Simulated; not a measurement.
**BF2H···NH3: density, localisation and related maps**

```xyz
8

B     0.0192    0.2418    0.0134
H    -0.2039    0.5010    1.1579
F     1.2517    0.2269   -0.4521
F    -0.9637    0.0462   -0.8418
N     0.0346   -2.2454    1.1807
H    -0.6269   -2.4050    0.4244
H     0.9736   -2.2116    0.7902
H    -0.1689   -1.3176    1.5947
```

Not at a stationary point (largest force 1.0 eV/Å).

Computed with RKS PBE0-D4/def2-SVP.

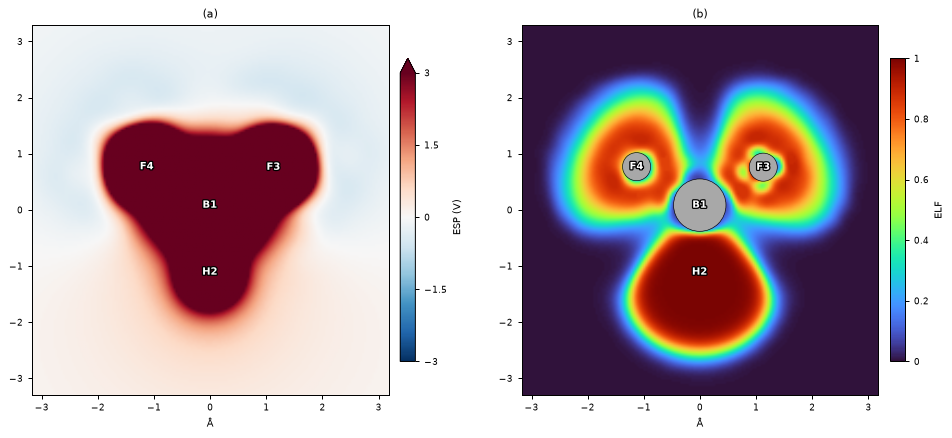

Figure 1. (a) electrostatic potential; (b) electron localisation function on the plane of atoms F3, B1 and F4. Grey discs cover the atomic cores in the ELF map.

**What do the fields say about this system?**

Atoms in the plane: B, H and F. B–F (1.32 Å): the ELF peaks at about 0.85 between the atoms: a polar covalent bond. B–H (1.19 Å): the ELF climbs to about 1 towards the hydrogen, as it does in any bond to H; an ordinary covalent bond to hydrogen. The ELF also peaks beside F4 and F3, away from the bonds: lone-pair regions. Outside the dense part of the complex the potential is most negative (−0.5 V) near F3.

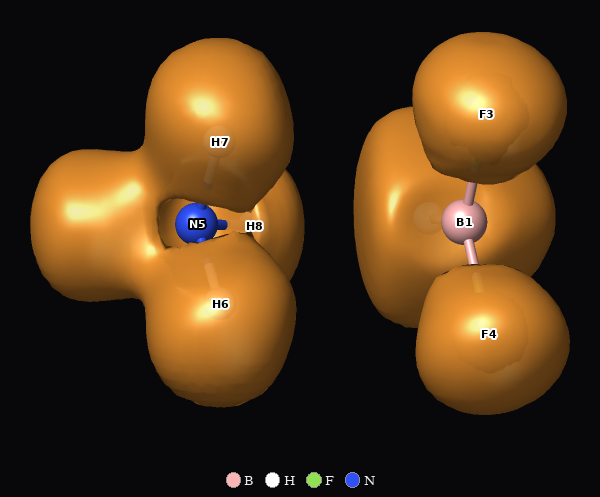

Figure 2. Isosurface of the electron localisation function at 0.75 (orange), seen across its widest extent. Core shells and regions of very low density are left out.

**Identify the bonds, lone pairs and shells in this picture.**

At this value the surface marks out one region around a hydrogen nucleus, two regions on F in which the atom's valence shell and bonds are merged and one joined region spread over several atoms (H, N), in which their bonds and any lone pairs are merged. Profiles from the grid: B1···H8 (2.23 Å): the ELF climbs to about 1 towards the hydrogen.

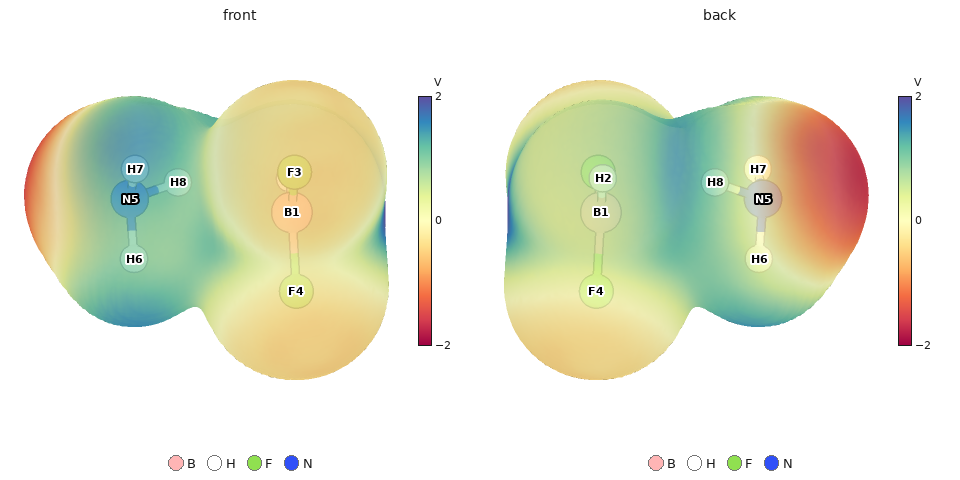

Figure 3. The electrostatic potential painted on the density surface at 0.002 e/bohr³, seen from the front and from behind; the colour scale runs from red (negative) to blue (positive).

**Which sites attract a positive test charge, and which a negative one?**

A positive charge is drawn to the negative regions and a negative charge to the positive ones. The most negative region (about −1.7 V) lies over N5, the most positive (about +1.9 V) over B1. N5 is a likely acceptor of a hydrogen bond.

Timing: the PBE0-D4/def2-SVP relaxation behind this (8 atoms in its input) took 40 s on one thread of Arm Neoverse V1, with a peak memory of 0.14 GiB. Command: `dft run input.yaml --threads 1 --pin off --max-ram 2048MiB --backend cpu --events-out ev --progress --plain --runs-dir out`. The host was shared, so the time is rough. The program was a development build.
